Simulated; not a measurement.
# B2Cl3: structure types compared, part 3 of 4

Which of 2 starting structures gives the lowest energy for B2Cl3? Each is relaxed alike.

DFT PBE, scalar-relativistic, plane waves, PAW. Earlier steps stand in the parts before.

### 7 Coarse relaxation (candidate B)

Contents of input.yaml:

```yaml
crystal:
  lattice:
    - [3.9841628413, 0.0, 0.0]
    - [-1.9920814207, 3.4503862334, 0.0]
    - [0.0, 0.0, 6.2043450766]
  atoms:
    - { symbol: B, position: [0.3333333333, 0.6666666667, 0.25] }
    - { symbol: B, position: [0.6666666667, 0.3333333333, 0.75] }
    - { symbol: Cl, position: [0.25, 0.25, 0.0] }
    - { symbol: Cl, position: [0.75, 0.0, 0.0] }
    - { symbol: Cl, position: [0.0, 0.75, 0.0] }
basis:
  ecutwfc: 420
kpoints:
  mp_grid: { grid: [6, 6, 4] }
hamiltonian:
  xc: pbe
scf:
  occupations: { method: gaussian, width: 0.1 }
  lower_state_search: "off"
output:
  forces: true
  stress: true
  eigenvalues: true
relax:
  adjacent_minimum: "off"
  f_tol: 0.04
  max_steps: 70
  cell: { stress_tol: 0.4 }
```

Launch:

```bash
$ dft run input.yaml --threads 1 --pin off --max-ram 2560MiB --backend cpu --events-out ev --progress --plain --runs-dir out
```

What it wrote:

```text
Warning: RAYON_NUM_THREADS=1 ignored (pool sized by the plan → 1); use --threads N
Engine: dft, aarch64-unknown-linux-gnu
Pseudopotentials: kind: paw
Pseudopotential: B, paw, valence charge 3, recommended cutoff 420 eV (normal), B.paw
Pseudopotential: Cl, paw, valence charge 7, recommended cutoff 420 eV (normal), Cl.paw
Functional definition: PBE
  parameter kappa = 0.804
  parameter beta = 0.06672455060314922
  exchange = pbe_x(kappa = kappa, mu = beta*pi^2/3)
  correlation = pbe_c(beta = beta)
Crystal: 5 atoms, lattice volume = 85.291 Å³
Basis set: ecut = 420 eV, 1701 PW (Γ), exchange–correlation on 54×54×90 points (8 copies of the dense FFT grid, shifted against one another)
Bands: 19, of which v1, the nominal top of the filled ones, is band 14 counted from 1 (13 counted from 0)
Symmetry: 6 space group operations
Space group: P321 (ITA 150), of the structure as read, at distance tolerance 4.4e-5 Å
k-points: 24 of 144 (time reversal used)
Non-local potential: B, projectors of the file, l = 0: 2, l = 1: 2, l = 2: 1
Non-local potential: Cl, projectors of the file, l = 0: 2, l = 1: 2, l = 2: 2
PAW form: soft (Blöchl's): semilocal exchange-correlation on the pseudo side does not see the compensation charge
PAW one-centre angular grid: B, 110 points (default); XC on 64 Gauss nodes
PAW one-centre angular grid: Cl, 110 points (default); XC on 64 Gauss nodes
Initial density: superposition of atomic densities (neutral atoms: chi_scale 0, normalization atom), corrected by the library's trained network
Initial wavefunctions: pseudopotential atomic-orbital guess
Functional: x = pbe(κ = 0.804, μ = 0.2195149727645171), c = pbe(β = 0.06672455060314922)
SCF iter   1: F=—  HF=-3525.081099 eV  |F-HF|=—  |Δ(HF+E_count)|=         —  Δρ=2.24e-2  dr2=7.37e-1  ethr=1.77e-3  ⟨swp⟩=9.3  Hψ=3397  notcnv=0
preconditioner: auto → LDOS  [metal: Δε(μ)=0.046 eV  Ē_g=10.722 eV  σ=0.100 eV  W_gap=0.25  n_scr=22 (ndim 8)  ℏωp=20.0 eV  f_vac=0.047  D(μ)=1.82/eV (n_scr^D=8)  β→1.0]
SCF iter   2: F=—  HF=-3524.946246 eV  |F-HF|=—  |Δ(HF+E_count)|=   1.35e-1  Δρ=9.48e-3  dr2=1.22e-1  ethr=1.77e-3  ⟨swp⟩=2.0  Hψ=996  notcnv=0  defer=24
SCF iter   3: F=—  HF=-3524.924318 eV  |F-HF|=—  |Δ(HF+E_count)|=   2.19e-2  Δρ=1.48e-3  dr2=5.73e-3  ethr=4.51e-4  ⟨swp⟩=2.8  Hψ=801  notcnv=0  defer=24
SCF iter   4: F=—  HF=-3524.924027 eV  |F-HF|=—  |Δ(HF+E_count)|=   2.91e-4  Δρ=5.70e-4  dr2=2.89e-4  ethr=2.12e-5  ⟨swp⟩=1.9  Hψ=589  notcnv=0  defer=24
SCF iter   5: F=—  HF=-3524.923997 eV  |F-HF|=—  |Δ(HF+E_count)|=   3.02e-5  Δρ=1.49e-4  dr2=2.70e-5  ethr=1.07e-6  ⟨swp⟩=2.0  Hψ=706  notcnv=0  defer=24
SCF iter   6: F=—  HF=-3524.924006 eV  |F-HF|=—  |Δ(HF+E_count)|=   9.27e-6  Δρ=4.00e-5  dr2=1.06e-6  ethr=1.00e-7  ⟨swp⟩=2.0  Hψ=698  notcnv=0  defer=24
SCF iter   7: F=-3524.924007 eV  HF=-3524.924007 eV  |F-HF|=2.99e-8  |Δ(HF+E_count)|=   1.45e-6  Δρ=7.66e-6  dr2=5.75e-8  ethr=3.70e-10  ⟨swp⟩=11.2  Hψ=2525  notcnv=0
SCF 1 converged in 7 iterations: F = -3524.924007 eV  dr2 = 5.75e-8
relax step   1: F+E_penalty+E_count = -3524.92400748 eV  Δ(F+E_penalty+E_count) = +0.000e0 eV  max|allowed force component| = 2.485e1 eV/Å  Δτ_max = 0.0000 Å  P = +64.124 GPa  Ω = 85.291 Å³  (7 SCF iters, dr2 threshold 1.00e-7 eV, accepted)
Crystal: 5 atoms, lattice volume = 93.193 Å³
Basis set: ecut = 420 eV, 1803 PW (Γ), exchange–correlation on 54×54×90 points (8 copies of the dense FFT grid, shifted against one another)
Initial density: handed on by an earlier stage of this run
Initial wavefunctions: those handed on with the density
SCF iter   1: F=—  HF=-3534.144200 eV  |F-HF|=—  |Δ(HF+E_count)|=         —  Δρ=2.42e-2  dr2=9.93e-1  ethr=3.10e-3  ⟨swp⟩=8.2  Hψ=2912  notcnv=0
preconditioner: auto → LDOS  [metal: Δε(μ)=0.047 eV  Ē_g=10.224 eV  σ=0.100 eV  W_gap=0.25  n_scr=22 (ndim 8)  ℏωp=19.2 eV  f_vac=0.116  D(μ)=1.27/eV (n_scr^D=2)  β→1.0]
SCF iter   2: F=—  HF=-3534.045936 eV  |F-HF|=—  |Δ(HF+E_count)|=   9.83e-2  Δρ=1.63e-2  dr2=4.51e-1  ethr=3.10e-3  ⟨swp⟩=2.7  Hψ=1014  notcnv=0  defer=25
SCF iter   3: F=—  HF=-3533.956208 eV  |F-HF|=—  |Δ(HF+E_count)|=   8.97e-2  Δρ=4.82e-3  dr2=4.93e-2  ethr=1.67e-3  ⟨swp⟩=2.2  Hψ=831  notcnv=0  defer=24
SCF iter   4: F=—  HF=-3533.944674 eV  |F-HF|=—  |Δ(HF+E_count)|=   1.15e-2  Δρ=8.74e-4  dr2=1.60e-3  ethr=1.83e-4  ⟨swp⟩=2.2  Hψ=829  notcnv=0  defer=24
SCF iter   5: F=—  HF=-3533.944436 eV  |F-HF|=—  |Δ(HF+E_count)|=   2.38e-4  Δρ=1.73e-4  dr2=2.41e-5  ethr=5.92e-6  ⟨swp⟩=2.6  Hψ=663  notcnv=0  defer=24
SCF iter   6: F=—  HF=-3533.944441 eV  |F-HF|=—  |Δ(HF+E_count)|=   5.63e-6  Δρ=3.05e-5  dr2=6.44e-7  ethr=8.91e-8  ⟨swp⟩=2.0  Hψ=732  notcnv=0  defer=24
SCF iter   7: F=-3533.944442 eV  HF=-3533.944442 eV  |F-HF|=3.70e-8  |Δ(HF+E_count)|=   3.28e-7  Δρ=6.01e-6  dr2=2.17e-8  ethr=1.85e-9  ⟨swp⟩=10.4  Hψ=2319  notcnv=0
SCF 2 converged in 7 iterations: F = -3533.944442 eV  dr2 = 2.17e-8
relax step   2: F+E_penalty+E_count = -3533.94444169 eV  Δ(F+E_penalty+E_count) = -9.020e0 eV  max|allowed force component| = 1.209e1 eV/Å  Δτ_max = 0.0875 Å  P = +39.334 GPa  Ω = 93.193 Å³  energy of the carried Pulay correction = -1.895e-3 eV  (7 SCF iters, dr2 threshold 5.00e-7 eV, accepted)
Crystal: 5 atoms, lattice volume = 101.149 Å³
Basis set: ecut = 420 eV, 1983 PW (Γ), exchange–correlation on 54×54×90 points (8 copies of the dense FFT grid, shifted against one another)
iter 1 solved again at ethr=1.00e-3 eV; its pass at ethr=3.10e-3 eV (dr2=2.71e-1 eV) is discarded
SCF iter   1: F=—  HF=-3538.977539 eV  |F-HF|=—  |Δ(HF+E_count)|=         —  Δρ=1.19e-2  dr2=2.77e-1  ethr=1.00e-3  ⟨swp⟩=1.0  Hψ=3307  notcnv=0
preconditioner: auto → LDOS  [metal: Δε(μ)=0.006 eV  Ē_g=10.802 eV  σ=0.100 eV  W_gap=0.03  n_scr=22 (ndim 8)  ℏωp=19.2 eV  f_vac=0.165  D(μ)=2.71/eV (n_scr^D=22)  β→1.0]
SCF iter   2: F=—  HF=-3538.936971 eV  |F-HF|=—  |Δ(HF+E_count)|=   4.06e-2  Δρ=3.23e-3  dr2=2.10e-2  ethr=1.00e-3  ⟨swp⟩=2.6  Hψ=831  notcnv=0
SCF iter   3: F=—  HF=-3538.936293 eV  |F-HF|=—  |Δ(HF+E_count)|=   6.78e-4  Δρ=2.81e-3  dr2=1.26e-2  ethr=7.76e-5  ⟨swp⟩=2.0  Hψ=755  notcnv=0
SCF iter   4: F=—  HF=-3538.932346 eV  |F-HF|=—  |Δ(HF+E_count)|=   3.95e-3  Δρ=3.15e-4  dr2=1.18e-4  ethr=4.65e-5  ⟨swp⟩=2.0  Hψ=744  notcnv=0
SCF iter   5: F=—  HF=-3538.932324 eV  |F-HF|=—  |Δ(HF+E_count)|=   2.12e-5  Δρ=1.01e-4  dr2=8.18e-6  ethr=4.38e-7  ⟨swp⟩=2.0  Hψ=729  notcnv=0
SCF iter   6: F=-3538.932324 eV  HF=-3538.932324 eV  |F-HF|=6.25e-8  |Δ(HF+E_count)|=   8.13e-8  Δρ=1.33e-5  dr2=9.47e-8  ethr=1.85e-9  ⟨swp⟩=7.2  Hψ=2606  notcnv=0
SCF 3 converged in 6 iterations: F = -3538.932324 eV  dr2 = 9.47e-8
relax step   3: F+E_penalty+E_count = -3538.93232435 eV  Δ(F+E_penalty+E_count) = -4.988e0 eV  max|allowed force component| = 5.516e0 eV/Å  Δτ_max = 0.0774 Å  P = +24.326 GPa  Ω = 101.149 Å³  energy of the carried Pulay correction = -3.642e-3 eV  (6 SCF iters, dr2 threshold 5.00e-7 eV, accepted)
[... from here on, the SCF cycles and remarks between the steps are left out ...]
relax step   4: F+E_penalty+E_count = -3541.67681583 eV  Δ(F+E_penalty+E_count) = -2.744e0 eV  max|allowed force component| = 2.607e0 eV/Å  Δτ_max = 0.0574 Å  P = +14.672 GPa  Ω = 109.193 Å³  energy of the carried Pulay correction = -5.265e-3 eV  (7 SCF iters, dr2 threshold 5.00e-7 eV, accepted)
relax step   5: F+E_penalty+E_count = -3544.08705263 eV  Δ(F+E_penalty+E_count) = -2.410e0 eV  max|allowed force component| = 2.397e0 eV/Å  Δτ_max = 0.1501 Å  P = +10.007 GPa  Ω = 115.605 Å³  energy of the carried Pulay correction = -6.467e-3 eV  (8 SCF iters, dr2 threshold 5.00e-7 eV, accepted)
relax step   6: F+E_penalty+E_count = -3545.63045695 eV  Δ(F+E_penalty+E_count) = -1.543e0 eV  max|allowed force component| = 6.563e-1 eV/Å  Δτ_max = 0.1964 Å  P = +8.714 GPa  Ω = 119.959 Å³  energy of the carried Pulay correction = -7.241e-3 eV  (7 SCF iters, dr2 threshold 5.00e-7 eV, accepted)
relax step   7: F+E_penalty+E_count = -3546.32734090 eV  Δ(F+E_penalty+E_count) = -6.969e-1 eV  max|allowed force component| = 4.532e-1 eV/Å  Δτ_max = 0.0531 Å  P = +4.008 GPa  Ω = 129.228 Å³  energy of the carried Pulay correction = -8.788e-3 eV  (7 SCF iters, dr2 threshold 5.00e-7 eV, accepted)
relax step   8: F+E_penalty+E_count = -3546.66318481 eV  Δ(F+E_penalty+E_count) = -3.358e-1 eV  max|allowed force component| = 2.299e-1 eV/Å  Δτ_max = 0.0337 Å  P = +1.089 GPa  Ω = 135.283 Å³  energy of the carried Pulay correction = -9.731e-3 eV  (6 SCF iters, dr2 threshold 5.00e-7 eV, accepted)
relax step   9: F+E_penalty+E_count = -3546.74826814 eV  Δ(F+E_penalty+E_count) = -8.508e-2 eV  max|allowed force component| = 4.533e-2 eV/Å  Δτ_max = 0.0334 Å  P = -0.244 GPa  Ω = 134.509 Å³  energy of the carried Pulay correction = -9.613e-3 eV  (6 SCF iters, dr2 threshold 5.00e-7 eV, accepted)
relax step  10: F+E_penalty+E_count = -3546.76573065 eV  Δ(F+E_penalty+E_count) = -1.746e-2 eV  max|allowed force component| = 1.616e-2 eV/Å  Δτ_max = 0.0371 Å  P = -0.204 GPa  Ω = 129.193 Å³  energy of the carried Pulay correction = -8.783e-3 eV  (6 SCF iters, dr2 threshold 5.00e-7 eV, accepted)
relax step  11: F+E_penalty+E_count = -3546.78181125 eV  Δ(F+E_penalty+E_count) = -1.608e-2 eV  max|allowed force component| = 4.240e-2 eV/Å  Δτ_max = 0.0429 Å  P = -0.180 GPa  Ω = 122.408 Å³  energy of the carried Pulay correction = -7.663e-3 eV  (6 SCF iters, dr2 threshold 4.56e-7 eV, accepted)
relax step  12: F+E_penalty+E_count = -3546.79229369 eV  Δ(F+E_penalty+E_count) = -1.048e-2 eV  max|allowed force component| = 8.899e-2 eV/Å  Δτ_max = 0.0597 Å  P = +0.084 GPa  Ω = 114.534 Å³  energy of the carried Pulay correction = -6.271e-3 eV  (7 SCF iters, dr2 threshold 1.12e-7 eV, accepted)
relax step  13: F+E_penalty+E_count = -3546.79263632 eV  Δ(F+E_penalty+E_count) = -3.426e-4 eV  max|allowed force component| = 7.760e-2 eV/Å  Δτ_max = 0.0341 Å  P = -0.201 GPa  Ω = 114.362 Å³  energy of the carried Pulay correction = -6.240e-3 eV  (6 SCF iters, dr2 threshold 4.95e-7 eV, accepted)
relax step  14: F+E_penalty+E_count = -3546.79354532 eV  Δ(F+E_penalty+E_count) = -9.090e-4 eV  max|allowed force component| = 2.137e-3 eV/Å  Δτ_max = 0.0120 Å  P = +0.004 GPa  Ω = 114.044 Å³  energy of the carried Pulay correction = -6.181e-3 eV  (6 SCF iters, dr2 threshold 3.76e-7 eV, accepted)
relax step  15: F+E_penalty+E_count = -3547.12960963 eV  Δ(F+E_penalty+E_count) = -3.361e-1 eV  max|allowed force component| = 1.365e-2 eV/Å  Δτ_max = 0.0000 Å  P = +1.939 GPa  Ω = 114.044 Å³  stress off target by 2.83e0 GPa  SCF on the basis re-selected at this cell (its energy is not comparable with the rows above)  (7 SCF iters)
relax step  16: F+E_penalty+E_count = -3547.20922704 eV  Δ(F+E_penalty+E_count) = -7.962e-2 eV  max|allowed force component| = 1.141e-1 eV/Å  Δτ_max = 0.0536 Å  P = +0.488 GPa  Ω = 123.189 Å³  energy of the carried Pulay correction = -2.430e-3 eV  (6 SCF iters, dr2 threshold 5.00e-7 eV, accepted)
relax step  17: F+E_penalty+E_count = -3547.21869042 eV  Δ(F+E_penalty+E_count) = -9.463e-3 eV  max|allowed force component| = 1.638e-2 eV/Å  Δτ_max = 0.0424 Å  P = -0.068 GPa  Ω = 131.397 Å³  energy of the carried Pulay correction = -5.853e-3 eV  (6 SCF iters, dr2 threshold 5.00e-7 eV, accepted)
relax step  18: F+E_penalty+E_count = -3547.21890344 eV  Δ(F+E_penalty+E_count) = -2.130e-4 eV  max|allowed force component| = 9.989e-3 eV/Å  Δτ_max = 0.0141 Å  P = +0.009 GPa  Ω = 133.046 Å³  energy of the carried Pulay correction = -6.607e-3 eV  (7 SCF iters, accepted)
Basis set: ecut = 420 eV, 2619 PW (Γ), exchange–correlation on 80×80×64 points (8 copies of the dense FFT grid, shifted against one another)
iter 1 solved again at ethr=3.24e-6 eV; its pass at ethr=3.10e-3 eV (dr2=8.75e-4 eV) is discarded
SCF iter   1: F=—  HF=-3547.225113 eV  |F-HF|=—  |Δ(HF+E_count)|=         —  Δρ=1.58e-4  dr2=4.19e-6  ethr=3.24e-6  ⟨swp⟩=2.6  Hψ=3558  notcnv=0
eigensolver tolerance schedule: the retry pair's looser diagonalisation over-reported the residual by 207.58 of it (diagonalisation noise at 0.28 of the residual, at the tolerance the schedule requests for it); recorded, not acted on — ethr = c·dr2/N_el stays at c = 1.0e-1
preconditioner: auto → LDOS  [insulator: Δε(μ)=0.218 eV  Ē_g=11.007 eV  σ=0.100 eV  W_gap=0.77  n_scr=20 (ndim 8)  ℏωp=16.7 eV  f_vac=0.160  D(μ)=1.23/eV (n_scr^D=6)  ε∞_Penn≈3.3  β→1.0]
SCF iter   2: F=—  HF=-3547.225276 eV  |F-HF|=—  |Δ(HF+E_count)|=   1.63e-4  Δρ=1.60e-5  dr2=3.46e-7  ethr=1.55e-8  ⟨swp⟩=2.0  Hψ=785  notcnv=0
SCF iter   3: F=—  HF=-3547.225277 eV  |F-HF|=—  |Δ(HF+E_count)|=   1.06e-6  Δρ=7.17e-6  dr2=9.85e-8  ethr=1.28e-9  ⟨swp⟩=2.0  Hψ=706  notcnv=0
SCF iter   4: F=—  HF=-3547.225277 eV  |F-HF|=—  |Δ(HF+E_count)|=   2.80e-8  Δρ=1.90e-6  dr2=4.05e-9  ethr=3.65e-10  ⟨swp⟩=2.1  Hψ=682  notcnv=0
SCF iter   5: F=-3547.225277 eV  HF=-3547.225277 eV  |F-HF|=6.46e-11  |Δ(HF+E_count)|=  8.23e-10  Δρ=4.50e-7  dr2=2.50e-10  ethr=1.19e-11  ⟨swp⟩=6.0  Hψ=1872  notcnv=0
SCF 19 converged in 5 iterations: F = -3547.225277 eV  dr2 = 2.50e-10
relax step  19: F+E_penalty+E_count = -3547.22527671 eV  Δ(F+E_penalty+E_count) = -6.373e-3 eV  max|allowed force component| = 8.536e-3 eV/Å  Δτ_max = 0.0000 Å  P = +0.017 GPa  Ω = 133.046 Å³  stress off target by 2.84e-2 GPa  SCF on the basis re-selected at this cell (its energy is not comparable with the rows above)  (5 SCF iters)
basis re-selected at this cell: Δ(F+E_penalty+E_count) = -6.373e-3 eV, ΔP = +0.007 GPa vs the last step (what re-selecting the basis moved, of the pressure what is left beyond the Pulay correction that the steps carried, after the strain that the cell walked since its last selection, with what the two solves' SCF thresholds leave and, on support functions, any second-order correction that the steps lacked; it is no measure of the basis error at this ecutwfc). The dense FFT grid was sized anew with the basis: this SCF ran on 40×40×32 points, the steps before it on 40×40×30, so part of this shift can come from that change (see relax.cell in the input reference). This SCF's stress stands 2.84e-2 GPa from its target on what of the cell is left free (relax.cell.stress_tol is 4.00e-1 GPa) and its largest allowed force component is 8.54e-3 eV/Å (relax.f_tol is 4.00e-2 eV/Å): within both
SCF converged after 5 iterations
Free energy (F): -3547.225277 eV
Harris-Foulkes:  -3547.225277 eV  (|F-HF|=6.46e-11)
Internal energy: -3547.219127 eV  (E = F + TS)
E sigma→0 (E₀):  -3547.222202 eV
Entropy (-TS):   -0.006149 eV (-1.230 meV/atom)
Fermi energy:    2.313212 eV
--- Per-component energies (eV) ---
  E_band       = -157.495180
  E_kinetic    = 558.681828
  E_local      = -1223.743383  (includes V_loc(G=0)·N_el)
  E_nonlocal   = 115.166757
  E_hartree    = 409.798000
  E_xc         = -378.168534
  E_vxc        = -432.390450  (∫ρ·V_xc dr)
  E_paw        = -2133.865618  (= ΣΔE_a)
  E_vpaw       = 5.193888  (= ΣTr[D̂ρ^β])
  E_aug_tail   = 0.000273  (compensation charges beyond the density's cutoff)
  E_ewald      = -895.088450
  E_smearing   = -0.006149  (= −TS)
  E_closure    = -0.000000  (closes the sum)
  Σ components = -3547.225277   (vs F -3547.225277, Δ=0.00e0)
--- Forces (eV/Å), atoms counted from 1 ---
  atom   1  B     -0.00000000    -0.00000000     0.00853584
  atom   2  B     -0.00000000    -0.00000000    -0.00853584
  atom   3  Cl    -0.00125710    -0.00217736    -0.00000000
  atom   4  Cl     0.00251420     0.00000000    -0.00000000
  atom   5  Cl    -0.00125710     0.00217736    -0.00000000
  max |Σ_I F_I| component: 8.80e-17 eV/Å
--- Stress (GPa, compression-positive) ---
        0.011086       0.000000      -0.000000
        0.000000       0.011086      -0.000000
       -0.000000      -0.000000       0.028430
  P = ⅓ Tr σ = 0.0169 GPa (0.169 kbar)
--- Band table (eV; the first three rows and the last of 24) ---
  k-point 0: bands = ["-16.1317", "-14.7750", "-14.7750", "-8.4159", "-5.3527", "-5.3527", "-3.8811", "-3.3326", "-2.6552", "-2.6552", "-1.3965", "-1.3965", "0.3744", "3.2938", "3.8821", "4.0957", "4.0957", "6.6672", "7.7001"]
  k-point 1: bands = ["-16.1206", "-14.7684", "-14.7683", "-8.4158", "-5.3535", "-5.3461", "-3.8711", "-3.5923", "-2.7117", "-2.6961", "-1.4323", "-1.4310", "0.5549", "3.1503", "3.9705", "3.9918", "4.1102", "6.9911", "7.8954"]
  k-point 2: bands = ["-16.1095", "-14.7616", "-14.7616", "-8.4164", "-5.3476", "-5.3476", "-3.8487", "-3.8227", "-2.7527", "-2.7527", "-1.4615", "-1.4615", "0.6054", "3.2361", "3.8606", "3.8606", "4.2040", "7.4258", "8.6019"]
  k-point 23: bands = ["-15.4826", "-15.4826", "-14.8735", "-7.0296", "-7.0296", "-4.7045", "-3.6879", "-3.2481", "-3.2481", "-2.2372", "-2.2372", "-2.0083", "1.6714", "1.6714", "4.2917", "4.2917", "4.9370", "6.2437", "7.4245"]
--- Relaxed structure (17 steps of the walk, 17 accepted, 2 SCFs on fresh bases) ---
  F+E_penalty+E_count = -3547.22527671 eV   max|allowed force component| = 8.536e-3 eV/Å   (the final SCF, on the basis selected at the relaxed cell)
  cell:  # Å, volume = 133.0457 Å³
    - [5.768150176780163, 4.1793706885652536e-11, 1.4153791929781972e-17]
    - [-2.8840750884262754, 4.995364585914425, -2.83075838599192e-17]
    - [2.2041019098244266e-17, -3.8176164928755043e-17, 4.617394548538441]
  atoms:
    - { symbol: B, position: [0.3333333333333333, 0.6666666666666669, 0.17703841605835147] }
    - { symbol: B, position: [0.6666666666666667, 0.3333333333333333, 0.8229615839416481] }
    - { symbol: Cl, position: [0.36760532417529546, 0.36760532417529546, 5.038470333751832e-19] }
    - { symbol: Cl, position: [0.6323946758247042, -5.303576086601125e-18, 5.03847033410257e-19] }
    - { symbol: Cl, position: [5.551115123125783e-17, 0.6323946758247045, 4.696108425341544e-18] }
```

Run time: 1.8 min. Hardware: 1 thread of Arm Neoverse V1, shared host; peak memory 0.35 GiB.

Relaxation path:

```csv
step,E - E(step 1) (eV/cell),largest force component (eV/Å),pressure (GPa),volume (Å³)
1,0.0000,24.8512,64.12,85.29
2,-9.0204,12.0933,39.33,93.19
3,-14.0083,5.5164,24.33,101.15
4,-16.7528,2.6071,14.67,109.19
5,-19.1630,2.3971,10.01,115.60
6,-20.7065,0.6563,8.71,119.96
7,-21.4033,0.4532,4.01,129.23
8,-21.7392,0.2299,1.09,135.28
9,-21.8243,0.0453,-0.24,134.51
10,-21.8417,0.0162,-0.20,129.19
11,-21.8578,0.0424,-0.18,122.41
12,-21.8683,0.0890,0.08,114.53
13,-21.8686,0.0776,-0.20,114.36
14,-21.8695,0.0021,0.00,114.04
15,-22.2056,0.0137,1.94,114.04
16,-22.2852,0.1141,0.49,123.19
17,-22.2947,0.0164,-0.07,131.40
18,-22.2949,0.0100,0.01,133.05
19,-22.3013,0.0085,0.02,133.05
```

Step 1 is the start. Steps 15, 19 each repeat the geometry before them on a plane-wave basis chosen anew, so the energy can jump there without any move.

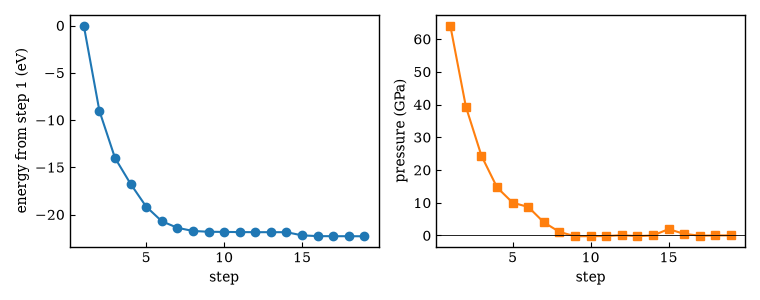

Energy and pressure along the relaxation.

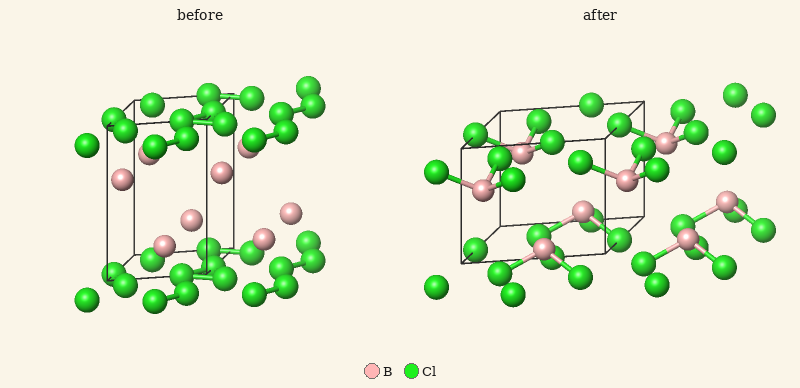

Before and after, at one scale.

|  | before | after | change |
| --- | --- | --- | --- |
| a (Å) | 3.984 | 5.768 | +44.8 % |
| b (Å) | 3.984 | 5.768 | +44.8 % |
| c (Å) | 6.204 | 4.617 | -25.6 % |
| volume (Å³/atom) | 17.06 | 26.61 | +56.0 % |
| shortest distance (Å) | 1.725 | 2.006 | +16.3 % |
| space group (0.01 Å) | P321 | P321 | same |

The end holds layers, chains or molecules that no bond joins, and this functional has no dispersion term, so the space between them comes out too large.

The run keeps the 6 symmetry operations of the start, so it could not have lowered the symmetry.

(Continued in part 4 of 4.)
